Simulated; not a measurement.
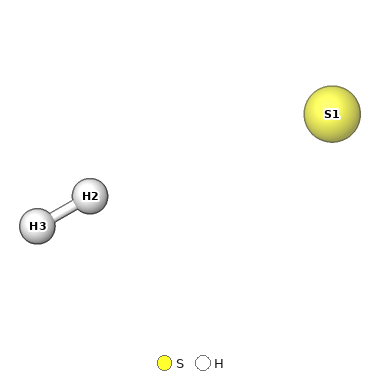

The system is S + H₂, spin multiplicity 3; the picture shows the reference structure. First axis: distance S1–H2. Second axis: distance H2–H3. Nothing is relaxed (the angle S1–H2–H3 is fixed at 160 degrees). Grid: 11 × 11 points. At 26 points there is no value. Points are written as (first, second). Energies are in kJ/mol, from S far from the relaxed HH (each part in its own basis). In part of the range the unrestricted reference is strongly spin-contaminated. These are results of UKS BHLYP-D4/aug-cc-pVTZ, not measurements.

Its coordinates:

```xyz
3

S    -3.0880    0.0000    0.0000
H     0.0000    0.0000    0.0000
H     0.6503    0.2367    0.0000
```

Range: distance S1–H2 from 1.088 to 3.088 Å; distance H2–H3 from 0.592 to 2.592 Å.

Predict the map.

Answer. The lowest grid point is at (3.088 Å, 0.692 Å), 3.4 kJ/mol from S far from the relaxed HH (each part in its own basis). It lies in a valley that leaves the map towards separated partners. Some other grid points that lie below all their computed neighbours, which need not make them true minima: (2.584 Å, 0.692 Å) (2.6 kJ/mol higher); (1.335 Å, 2.336 Å) (92 kJ/mol higher). The highest grid point, (1.088 Å, 0.592 Å), lies 601 kJ/mol above the lowest.

```csv
"distance H2–H3 ↓, distance S1–H2 →",1.088,1.188,1.335,1.506,1.696,1.900,2.118,2.346,2.584,2.832,3.088
2.592,226,134,96,124,193,275,347,392,417,430,438
2.336,227,–,95,–,191,–,343,–,410,–,431
2.088,228,135,96,123,189,268,334,375,398,411,417
1.850,231,–,97,–,185,–,317,–,375,–,392
1.622,238,143,99,119,176,238,287,316,333,342,347
1.404,252,–,102,–,157,–,235,–,264,–,270
1.200,275,169,107,102,125,148,162,169,171,171,172
1.010,313,–,115,–,83,–,83,–,80,–,79
0.839,377,243,137,81,52,–,25,19,16,15,14
0.692,480,–,195,–,65,–,19,–,6,–,3
0.592,605,437,287,188,128,92,72,61,56,54,53
```

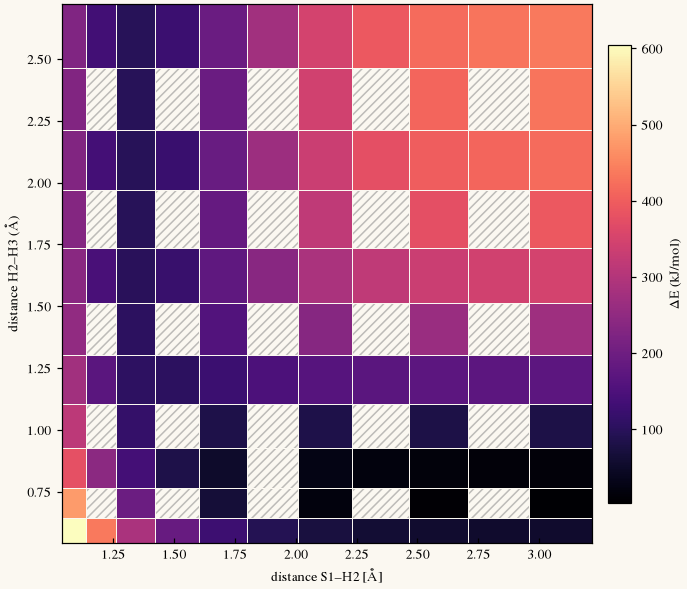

Drawn: one coloured cell a grid point, hatched blanks where no value was computed.

Each point was launched as `dft run input.yaml --threads 1 --pin off --max-ram 2560MiB --backend cpu --events-out ev --progress --plain --runs-dir out`. The whole map (95 points run) took 14 min on 1 thread of Intel(R) Xeon(R) Platinum 8375C CPU @ 2.90GHz (Ice Lake), on a shared host.
